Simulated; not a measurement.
# Y on Nb(110): change of the work function

Wanted: Δφ(θ) for Y/Nb(110), starting from the hollow site.

Program: an electronic-structure code. Level of theory: plane-wave DFT, PBE, built-in PAW. Results are calculated unless marked as measured.

## 1. The structure

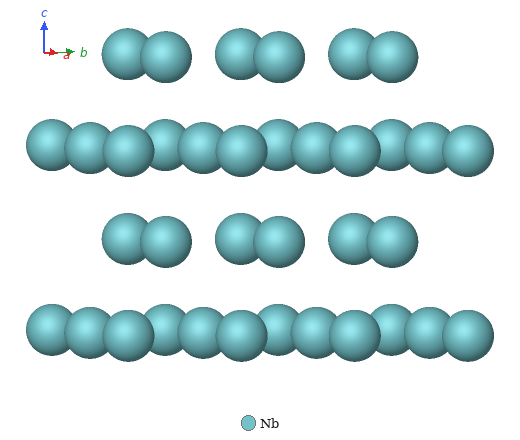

Start, viewed from the side, with the c axis up; niobium teal. 2×3×1 cells are drawn. Some periodic images of atoms are drawn too.

The cell holds 4 atoms: 4 Nb. Its edges and angles: a = 2.858 Å, b = 2.858 Å, c = 25.000 Å, α = 90.0°, β = 90.0°, γ = 70.5°. Vacuum lies along c.

## 2. The clean slab

The bare slab comes first, as the zero from which every change is counted. The two lowest layers are held at bulk places and the upper ones relax. The dipole correction removes the false field that a one-sided slab makes across the periodic vacuum, so each face gets a flat vacuum level of its own.

Contents of input.yaml:

```yaml
crystal:
  lattice:
    - [2.3334523779, -1.65, 0.0]
    - [2.3334523779, 1.65, 0.0]
    - [0.0, 0.0, 25.0003571337]
  atoms:
    - { symbol: Nb, position: [0.0, 0.0, 0.3599948573] }
    - { symbol: Nb, position: [0.5, 0.5, 0.4533316191] }
    - { symbol: Nb, position: [0.0, 0.0, 0.5466683809] }
    - { symbol: Nb, position: [0.5, 0.5, 0.6400051427] }
kpoints:
  mp_grid: { grid: [12, 12, 1] }
hamiltonian:
  xc: pbe
scf:
  occupations: { method: fermi_dirac, width: 0.1 }
  convergence: { dr2_threshold: 1.0e-08 }
efield:
  axis: 3
  dipole_correction: true
  ramp_position: 0.97
  ramp_width: 0.06
relax:
  f_tol: 0.02
  max_steps: 60
  constraints: [{ sites: [0, 1] }]
output:
  write_potential: true
  write_density: true
  volumetric_format: npy
```

Launch:

```console
$ dft run input.yaml --threads 4 --pin off --max-ram 16384MiB --backend cpu --events-out ev --progress --plain --runs-dir out
```

Numbers of over 12 decimals in the logs are rounded to 6 here.

The program printed:

```text
Engine: dft, aarch64-unknown-linux-gnu
Pseudopotentials: kind: paw
Pseudopotential: Nb, paw, valence charge 13, recommended cutoff 420 eV (normal), Nb.paw
Functional definition: PBE
  parameter kappa = 0.804
  parameter beta = 0.066725
  exchange = pbe_x(kappa = kappa, mu = beta*pi^2/3)
  correlation = pbe_c(beta = beta)
Crystal: 4 atoms, lattice volume = 192.513 Å³
Basis set: ecut = 420 eV, 3769 PW (Γ), exchange–correlation on 40×40×360 points (8 copies of the dense FFT grid, shifted against one another)
Bands: 32, of which v1, the nominal top of the filled ones, is band 26 counted from 1 (25 counted from 0)
Symmetry: 4 space group operations
k-points: 43 of 144
Non-local potential: Nb, projectors of the file, l = 0: 3, l = 1: 2, l = 2: 2, l = 3: 1
PAW form: soft (Blöchl's): semilocal exchange-correlation on the pseudo side does not see the compensation charge
PAW one-centre angular grid: Nb, 590 points (default); XC on 64 Gauss nodes
Initial density: superposition of atomic densities (neutral atoms: chi_scale 0, normalization atom), corrected by the library's trained network
Initial wavefunctions: pseudopotential atomic-orbital guess
Functional: x = pbe(κ = 0.804, μ = 0.219515), c = pbe(β = 0.066725)
SCF iter   1: F=—  HF=-18207.315250 eV  |F-HF|=—  |Δ(HF+E_count)|=         —  Δρ=9.75e-3  dr2=3.31e0  ethr=1.77e-3  p=0.000 e·Å  D=2.85e-14 V/Å  ΔV_dip=-0.00 eV  dr2_dipole=3.46e-7  V_vac-E_F(+/−)=4.87/4.87 eV  ⟨swp⟩=7.8  Hψ=6620  notcnv=0
efield: sawtooth ramp at fractional position 0.9700 (set: `efield.ramp_position`, or a place that a band, a saddle search or an elastic batch's reference lends), width 0.0600; the density the first Hamiltonian is built on has a dipole p = 0.000 e·Å; the dipole correction subtracts the counter field D = 2.85e-14 V/Å, which shifts the + side's vacuum level by -0.00 eV against the − side's; the planar-averaged density in the ramp window peaks in size at 3.8e-6 e/Å³
preconditioner: auto → LDOS  [metal: Δε(μ)=0.022 eV  Ē_g=3.353 eV  σ=0.100 eV  W_gap=0.06  n_scr=16 (ndim 8)  ℏωp=12.0 eV  f_vac=0.550  D(μ)=4.82/eV (n_scr^D=16)  β→1.0]
SCF iter   2: F=—  HF=-18207.212039 eV  |F-HF|=—  |Δ(HF+E_count)|=   1.03e-1  Δρ=3.07e-3  dr2=1.93e-1  ethr=1.77e-3  p=-0.000 e·Å  D=-8.90e-6 V/Å  ΔV_dip=0.00 eV  dr2_dipole=7.29e-7  V_vac-E_F(+/−)=4.49/4.49 eV  ⟨swp⟩=2.1  Hψ=1844  notcnv=0
SCF iter   3: F=—  HF=-18207.208750 eV  |F-HF|=—  |Δ(HF+E_count)|=   3.29e-3  Δρ=5.93e-4  dr2=5.77e-3  ethr=3.70e-4  p=-0.000 e·Å  D=-3.39e-6 V/Å  ΔV_dip=0.00 eV  dr2_dipole=4.12e-8  V_vac-E_F(+/−)=4.55/4.55 eV  ⟨swp⟩=1.2  Hψ=1387  notcnv=0
SCF iter   4: F=—  HF=-18207.208628 eV  |F-HF|=—  |Δ(HF+E_count)|=   1.22e-4  Δρ=1.54e-4  dr2=7.62e-5  ethr=1.11e-5  p=0.000 e·Å  D=1.41e-7 V/Å  ΔV_dip=-0.00 eV  dr2_dipole=3.45e-10  V_vac-E_F(+/−)=4.53/4.53 eV  ⟨swp⟩=2.0  Hψ=1725  notcnv=0
SCF iter   5: F=—  HF=-18207.208644 eV  |F-HF|=—  |Δ(HF+E_count)|=   1.67e-5  Δρ=3.90e-5  dr2=6.01e-6  ethr=1.47e-7  p=0.000 e·Å  D=1.87e-7 V/Å  ΔV_dip=-0.00 eV  dr2_dipole=7.25e-11  V_vac-E_F(+/−)=4.53/4.53 eV  ⟨swp⟩=2.6  Hψ=2386  notcnv=0
SCF iter   6: F=—  HF=-18207.208496 eV  |F-HF|=—  |Δ(HF+E_count)|=   1.48e-4  Δρ=1.47e-5  dr2=2.08e-6  ethr=1.16e-8  p=-0.000 e·Å  D=-1.64e-7 V/Å  ΔV_dip=0.00 eV  dr2_dipole=6.50e-12  V_vac-E_F(+/−)=4.53/4.53 eV  ⟨swp⟩=3.0  Hψ=2770  notcnv=0
SCF iter   7: F=—  HF=-18207.208496 eV  |F-HF|=—  |Δ(HF+E_count)|=   1.30e-7  Δρ=4.32e-6  dr2=5.36e-8  ethr=4.00e-9  p=-0.000 e·Å  D=-7.76e-8 V/Å  ΔV_dip=0.00 eV  dr2_dipole=3.69e-14  V_vac-E_F(+/−)=4.53/4.53 eV  ⟨swp⟩=2.1  Hψ=1842  notcnv=0
SCF iter   8: F=-18207.208496 eV  HF=-18207.208496 eV  |F-HF|=1.09e-8  |Δ(HF+E_count)|=   6.18e-8  Δρ=1.14e-6  dr2=3.95e-9  ethr=1.92e-11  p=-0.000 e·Å  D=-4.81e-8 V/Å  ΔV_dip=0.00 eV  dr2_dipole=1.22e-13  V_vac-E_F(+/−)=4.53/4.53 eV  ⟨swp⟩=10.7  Hψ=10042  notcnv=0
SCF 1 converged in 8 iterations: F = -18207.208496 eV  dr2 = 3.95e-9
  greatest PAW one-centre occupation: 0.998 electrons in one spin orbital (limit 2), on the Nb atom at site 1 (counted from 0), in its partial waves of l = 0
relax step   1: F+E_penalty+E_count = -18207.20849629 eV  Δ(F+E_penalty+E_count) = +0.000e0 eV  max|allowed force component| = 3.894e-1 eV/Å  Δτ_max = 0.0000 Å  (8 SCF iters, accepted)
Initial density: handed on by an earlier stage of this run
Initial wavefunctions: those handed on with the density
iter 1 solved again at ethr=8.91e-4 eV; its pass at ethr=3.10e-3 eV (dr2=4.63e-1 eV) is discarded
SCF iter   1: F=—  HF=-18207.238086 eV  |F-HF|=—  |Δ(HF+E_count)|=         —  Δρ=7.19e-3  dr2=5.38e-1  ethr=8.91e-4  p=0.000 e·Å  D=2.41e-7 V/Å  ΔV_dip=-0.00 eV  dr2_dipole=3.75e-2  V_vac-E_F(+/−)=4.55/4.55 eV  ⟨swp⟩=1.5  Hψ=5041  notcnv=0
efield: sawtooth ramp at fractional position 0.9700 (set: `efield.ramp_position`, or a place that a band, a saddle search or an elastic batch's reference lends), width 0.0600; the density the first Hamiltonian is built on has a dipole p = 0.000 e·Å; the dipole correction subtracts the counter field D = 2.41e-7 V/Å, which shifts the + side's vacuum level by -0.00 eV against the − side's; the planar-averaged density in the ramp window peaks in size at 1.7e-6 e/Å³
eigensolver tolerance schedule calibrated: the retry pair's looser diagonalisation under-reported the residual by θ = 0.14 (0.26/decade); ethr = c·dr2/N_el runs at the constant in force after the calibration composes with the one it found (an armed cap, an earlier calibration), c = 1.5e-2
preconditioner: auto → LDOS  [metal: Δε(μ)=0.018 eV  Ē_g=3.370 eV  σ=0.100 eV  W_gap=0.04  n_scr=16 (ndim 8)  ℏωp=12.0 eV  f_vac=0.554  D(μ)=5.21/eV (n_scr^D=16)  β→1.0]
SCF iter   2: F=—  HF=-18207.209041 eV  |F-HF|=—  |Δ(HF+E_count)|=   2.90e-2  Δρ=3.22e-3  dr2=5.71e-2  ethr=1.58e-4  p=0.007 e·Å  D=6.44e-3 V/Å  ΔV_dip=-0.16 eV  dr2_dipole=5.95e-4  V_vac-E_F(+/−)=4.37/4.53 eV  ⟨swp⟩=3.3  Hψ=2989  notcnv=0
SCF iter   3: F=—  HF=-18207.204925 eV  |F-HF|=—  |Δ(HF+E_count)|=   4.12e-3  Δρ=1.43e-3  dr2=1.52e-2  ethr=1.68e-5  p=0.003 e·Å  D=2.81e-3 V/Å  ΔV_dip=-0.07 eV  dr2_dipole=7.68e-6  V_vac-E_F(+/−)=4.46/4.54 eV  ⟨swp⟩=3.1  Hψ=2994  notcnv=0
SCF iter   4: F=—  HF=-18207.202556 eV  |F-HF|=—  |Δ(HF+E_count)|=   2.37e-3  Δρ=3.42e-4  dr2=7.98e-4  ethr=4.45e-6  p=0.004 e·Å  D=3.39e-3 V/Å  ΔV_dip=-0.08 eV  dr2_dipole=2.68e-7  V_vac-E_F(+/−)=4.44/4.53 eV  ⟨swp⟩=2.6  Hψ=2412  notcnv=0
SCF iter   5: F=—  HF=-18207.202526 eV  |F-HF|=—  |Δ(HF+E_count)|=   3.08e-5  Δρ=9.09e-5  dr2=2.93e-5  ethr=2.34e-7  p=0.004 e·Å  D=3.58e-3 V/Å  ΔV_dip=-0.09 eV  dr2_dipole=4.90e-7  V_vac-E_F(+/−)=4.44/4.53 eV  ⟨swp⟩=3.2  Hψ=2733  notcnv=0
SCF iter   6: F=—  HF=-18207.202389 eV  |F-HF|=—  |Δ(HF+E_count)|=   1.36e-4  Δρ=2.49e-5  dr2=4.44e-6  ethr=8.60e-9  p=0.004 e·Å  D=3.50e-3 V/Å  ΔV_dip=-0.09 eV  dr2_dipole=1.74e-6  V_vac-E_F(+/−)=4.44/4.53 eV  ⟨swp⟩=3.0  Hψ=2702  notcnv=0
SCF iter   7: F=—  HF=-18207.202390 eV  |F-HF|=—  |Δ(HF+E_count)|=   4.75e-7  Δρ=7.49e-6  dr2=1.67e-7  ethr=1.30e-9  p=0.004 e·Å  D=3.50e-3 V/Å  ΔV_dip=-0.09 eV  dr2_dipole=3.60e-9  V_vac-E_F(+/−)=4.44/4.53 eV  ⟨swp⟩=2.7  Hψ=2650  notcnv=0
SCF iter   8: F=-18207.202390 eV  HF=-18207.202390 eV  |F-HF|=1.21e-8  |Δ(HF+E_count)|=   1.49e-7  Δρ=1.97e-6  dr2=9.36e-9  ethr=2.94e-12  p=0.004 e·Å  D=3.48e-3 V/Å  ΔV_dip=-0.09 eV  dr2_dipole=2.91e-9  V_vac-E_F(+/−)=4.44/4.53 eV  ⟨swp⟩=8.0  Hψ=10634  notcnv=0
SCF 2 converged in 8 iterations: F = -18207.202390 eV  dr2 = 9.36e-9
  greatest PAW one-centre occupation: 0.998 electrons in one spin orbital (limit 2), on the Nb atom at site 2 (counted from 0), in its partial waves of l = 0
relax step   2: F+E_penalty+E_count = -18207.20238997 eV  Δ(F+E_penalty+E_count) = +6.106e-3 eV  max|allowed force component| = 5.460e-1 eV/Å  Δτ_max = 0.1121 Å  (8 SCF iters, rejected (line search))
SCF iter   1: F=—  HF=-18207.232317 eV  |F-HF|=—  |Δ(HF+E_count)|=         —  Δρ=3.81e-3  dr2=1.71e-1  ethr=2.81e-3  p=0.004 e·Å  D=3.48e-3 V/Å  ΔV_dip=-0.09 eV  dr2_dipole=1.74e-2  V_vac-E_F(+/−)=4.43/4.51 eV  ⟨swp⟩=3.3  Hψ=2664  notcnv=0
efield: sawtooth ramp at fractional position 0.9700 (set: `efield.ramp_position`, or a place that a band, a saddle search or an elastic batch's reference lends), width 0.0600; the density the first Hamiltonian is built on has a dipole p = 0.004 e·Å; the dipole correction subtracts the counter field D = 3.48e-3 V/Å, which shifts the + side's vacuum level by -0.09 eV against the − side's; the planar-averaged density in the ramp window peaks in size at 6.3e-7 e/Å³
preconditioner: auto → LDOS  [metal: Δε(μ)=0.008 eV  Ē_g=3.319 eV  σ=0.100 eV  W_gap=0.02  n_scr=16 (ndim 8)  ℏωp=12.0 eV  f_vac=0.550  D(μ)=5.23/eV (n_scr^D=16)  β→1.0]
SCF iter   2: F=—  HF=-18207.224854 eV  |F-HF|=—  |Δ(HF+E_count)|=   7.46e-3  Δρ=1.60e-3  dr2=1.23e-2  ethr=3.28e-4  p=0.001 e·Å  D=6.92e-4 V/Å  ΔV_dip=-0.02 eV  dr2_dipole=1.65e-4  V_vac-E_F(+/−)=4.51/4.53 eV  ⟨swp⟩=2.0  Hψ=2164  notcnv=0
SCF iter   3: F=—  HF=-18207.224245 eV  |F-HF|=—  |Δ(HF+E_count)|=   6.09e-4  Δρ=7.77e-4  dr2=4.90e-3  ethr=2.36e-5  p=0.002 e·Å  D=2.17e-3 V/Å  ΔV_dip=-0.05 eV  dr2_dipole=2.59e-4  V_vac-E_F(+/−)=4.47/4.53 eV  ⟨swp⟩=3.0  Hψ=2617  notcnv=0
SCF iter   4: F=—  HF=-18207.223484 eV  |F-HF|=—  |Δ(HF+E_count)|=   7.61e-4  Δρ=1.96e-4  dr2=2.48e-4  ethr=9.42e-6  p=0.002 e·Å  D=1.60e-3 V/Å  ΔV_dip=-0.04 eV  dr2_dipole=3.10e-5  V_vac-E_F(+/−)=4.49/4.53 eV  ⟨swp⟩=2.2  Hψ=1964  notcnv=0
SCF iter   5: F=—  HF=-18207.223476 eV  |F-HF|=—  |Δ(HF+E_count)|=   7.80e-6  Δρ=5.31e-5  dr2=1.59e-5  ethr=4.77e-7  p=0.001 e·Å  D=1.41e-3 V/Å  ΔV_dip=-0.04 eV  dr2_dipole=1.61e-7  V_vac-E_F(+/−)=4.49/4.53 eV  ⟨swp⟩=2.1  Hψ=1981  notcnv=0
SCF iter   6: F=—  HF=-18207.223476 eV  |F-HF|=—  |Δ(HF+E_count)|=   2.05e-7  Δρ=1.30e-5  dr2=6.56e-7  ethr=3.06e-8  p=0.002 e·Å  D=1.41e-3 V/Å  ΔV_dip=-0.04 eV  dr2_dipole=8.06e-8  V_vac-E_F(+/−)=4.49/4.53 eV  ⟨swp⟩=2.4  Hψ=2256  notcnv=0
SCF iter   7: F=—  HF=-18207.223328 eV  |F-HF|=—  |Δ(HF+E_count)|=   1.48e-4  Δρ=4.70e-6  dr2=9.78e-8  ethr=1.26e-9  p=0.001 e·Å  D=1.40e-3 V/Å  ΔV_dip=-0.04 eV  dr2_dipole=1.71e-8  V_vac-E_F(+/−)=4.49/4.53 eV  ⟨swp⟩=3.0  Hψ=2696  notcnv=0
SCF iter   8: F=-18207.223328 eV  HF=-18207.223328 eV  |F-HF|=7.52e-9  |Δ(HF+E_count)|=   5.84e-8  Δρ=1.53e-6  dr2=8.78e-9  ethr=1.92e-11  p=0.001 e·Å  D=1.41e-3 V/Å  ΔV_dip=-0.04 eV  dr2_dipole=7.69e-10  V_vac-E_F(+/−)=4.49/4.53 eV  ⟨swp⟩=8.5  Hψ=10262  notcnv=0
SCF 3 converged in 8 iterations: F = -18207.223328 eV  dr2 = 8.78e-9
relax step   3: F+E_penalty+E_count = -18207.22332794 eV  Δ(F+E_penalty+E_count) = -1.483e-2 eV  max|allowed force component| = 4.453e-3 eV/Å  Δτ_max = 0.0537 Å  (8 SCF iters, accepted)
NSCF: frozen V_eff on 43 k-points
the search or the solves at the SCF's close seem to have found levels that the self-consistency loop had missed (the run counts 1). By its estimate they hold under 1e-12 electrons; where the run keeps them, the occupations were computed again with them
WARN: The output density's exchange-correlation potential varies sharply where the density is thin. Do not read a vacuum level from v_tot or v_xc, or from such a field of the output density. On a cell that repeats whose density bears no net charge and no dipole along the vacuum's axis use v_es (v_loc + v_h of the components); under efield.dipole_correction with no amplitude use v_es + v_field, which holds any externa [...]
SCF converged after 8 iterations
Free energy (F): -18207.223328 eV
Harris-Foulkes:  -18207.223328 eV  (|F-HF|=7.52e-9)
Internal energy: -18207.049194 eV  (E = F + TS)
E sigma→0 (E₀):  -18207.136261 eV
Entropy (-TS):   -0.174134 eV (-43.533 meV/atom)
Fermi energy:    4.006922 eV
Dipole field:    D = 0.001448 V/Å  (p = 0.001540 e·Å, saw-weighted, corrected)
Work function:   Φ+ = 4.4924 eV   Φ− = 4.5286 eV
Levels:          The Fermi level and band energies are counted from a zero that moves with the ramp; work functions are not
--- Per-component energies (eV) ---
  E_band       = -991.310335
  E_kinetic    = 1574.965992
  E_local      = -56308.310316  (includes V_loc(G=0)·N_el)
  E_nonlocal   = 481.684186
  E_hartree    = 27269.689835
  E_xc         = -699.311284
  E_vxc        = -847.940008  (∫ρ·V_xc dr)
  E_paw        = -12294.007992  (= ΣΔE_a)
  E_vpaw       = -431.089472  (= ΣTr[D̂ρ^β])
  E_aug_tail   = 0.000027  (compensation charges beyond the density's cutoff)
  E_efield     = 0.000001  (sawtooth field / dipole correction)
  E_vefield    = 0.000464  (∫n·V_field dr)
  E_ewald      = 21768.240357
  E_smearing   = -0.174134  (= −TS)
  E_closure    = -0.000000  (closes the sum)
  Σ components = -18207.223328   (vs F -18207.223328, Δ=0.00e0)
--- Forces (eV/Å), atoms counted from 1 ---
  atom   1  Nb     0.00000000     0.00000000     0.34062171
  atom   2  Nb     0.00000000     0.00000000    -0.33312918
  atom   3  Nb     0.00000000     0.00000000    -0.00306056
  atom   4  Nb     0.00000000     0.00000000    -0.00445312
  max |Σ_I F_I| component: 2.11e-5 eV/Å
--- Band table (eV; the first three rows and the last of 43) ---
  k-point 0: bands = [... 22 lower, 3.4466, 3.5123, 3.6764, 4.0611, 4.1727, 4.6389, 4.6520, 5.6784, ... 2 higher]
  k-point 1: bands = [... 22 lower, 3.4048, 3.4548, 3.6401, 4.0028, 4.2565, 4.3791, 4.7400, 5.2644, ... 2 higher]
  k-point 2: bands = [... 22 lower, 3.1785, 3.3530, 3.5747, 3.7357, 3.8698, 4.4583, 4.7888, 5.0334, ... 2 higher]
  k-point 42: bands = [... 22 lower, 2.6735, 3.3174, 3.8761, 5.5518, 5.7661, 6.0386, 6.2753, 6.6835, ... 2 higher]
--- Relaxed structure (3 steps of the walk, 2 accepted, 0 SCFs on fresh bases) ---
  F+E_penalty+E_count = -18207.22332794 eV   max|allowed force component| = 4.453e-3 eV/Å
  atoms:
    - { symbol: Nb, position: [0.0, 0.0, 0.359995] }
    - { symbol: Nb, position: [0.5, 0.5, 0.4533316191] }
    - { symbol: Nb, position: [0.0, 0.0, 0.547835] }
    - { symbol: Nb, position: [0.5, 0.5, 0.637856] }
```

The job ended after 16 s (4 threads of Arm Neoverse V2, shared host; peak memory 0.56 GiB).

The steps of the relaxation:

```
step  energy less that of the first step (eV)  largest force component (eV/Å)
   1                                   0.0000                          0.3894
   2                                   0.0061                          0.5460
   3                                  -0.0148                          0.0045
```

Relaxation step 2 was tried and not accepted.

The run keeps the 4 symmetry operations that it works with, so distortions that break them were not tested.

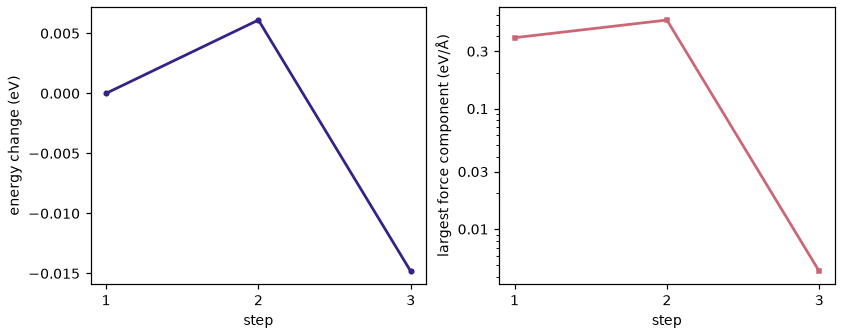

Energy and largest force along the relaxation.

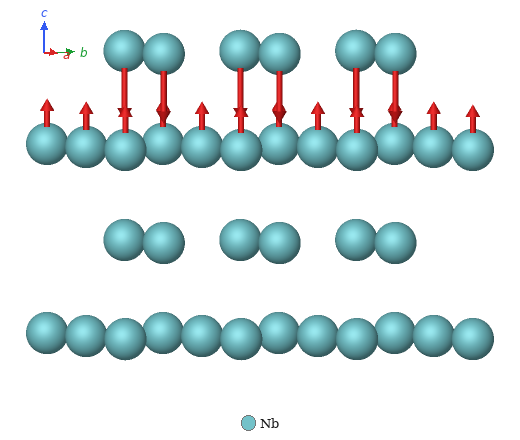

Displacements in the relaxation, exaggerated; the longest in the cell stands for 0.05 Å. 2×3×1 cells are drawn. Some periodic images of atoms are drawn too.

The atoms that moved most (Å):

```
atom     dx     dy      dz  length
 Nb4  0.000  0.000  -0.054   0.054
 Nb3  0.000  0.000   0.029   0.029
```

Final coordinates:

```xyz
4
Lattice="2.3335 -1.6500 0.0000 2.3335 1.6500 0.0000 0.0000 0.0000 25.0004" Properties=species:S:1:pos:R:3
Nb    0.0000    0.0000    9.0000
Nb    2.3335    0.0000   11.3335
Nb    0.0000    0.0000   13.6961
Nb    2.3335    0.0000   15.9466
```

This step gave:

| Quantity | Value |
| --- | --- |
| energy at zero smearing | -18207.1363 eV |
| work function, upper face | 4.492 eV |
| work function, lower face | 4.529 eV |
| dipole along the normal | 0.001540 e·Å |
| step between the vacuum levels | -0.03619 eV |

Running mean over 2.333 Å of the planar mean; the ramp of the sawtooth is left out. The electron's electrostatic potential energy less the Fermi level by z:

```
z (Å)  electron's electrostatic potential energy less the Fermi level (eV)
    4                                                                 4.53
    5                                                                 4.51
    6                                                                 4.34
    7                                                                 2.78
    8                                                                -5.88
    9                                                                -11.0
   10                                                                -11.0
   11                                                                -10.9
   12                                                                -10.8
   13                                                                -10.7
   14                                                                -11.2
   15                                                                -11.8
   16                                                                -11.1
   17                                                                -5.33
   18                                                                 2.95
   19                                                                 4.33
   20                                                                 4.48
   21                                                                 4.49
```

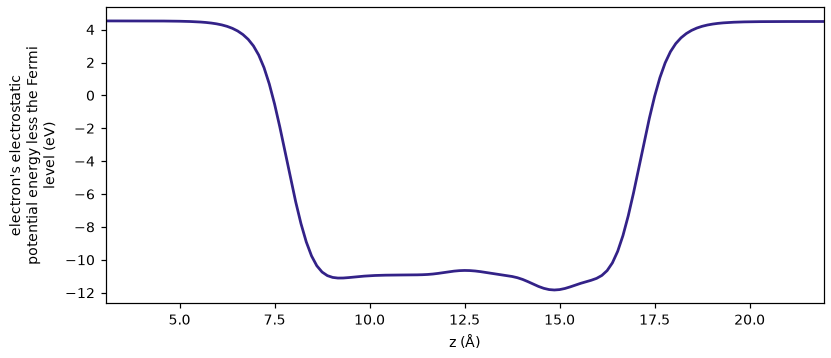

Electron's electrostatic potential energy less the Fermi level, plotted against z.

The relaxation took 3 steps and lowered the energy by 0.015 eV; the largest force on the free atoms ends at 0.0045 eV/Å.

The work function of the upper face is 4.49 eV.

(Part 1 of 4 ends here.)

[Logs are printed without paths, hosts, clocks, repeated set-up lines and the standing remarks that a program may print on its own settings, such as how far it seeks lower states.]

[Hosts, paths, dates, database ids (printed as entryN), source tags and the programs' standing remarks are cut or masked in the printed files.]

[Maps of the electrostatic potential energy from the program leave out the sawtooth potential of an applied field or a dipole correction, so their vacuum need not be flat; planar profiles and work functions include it.]
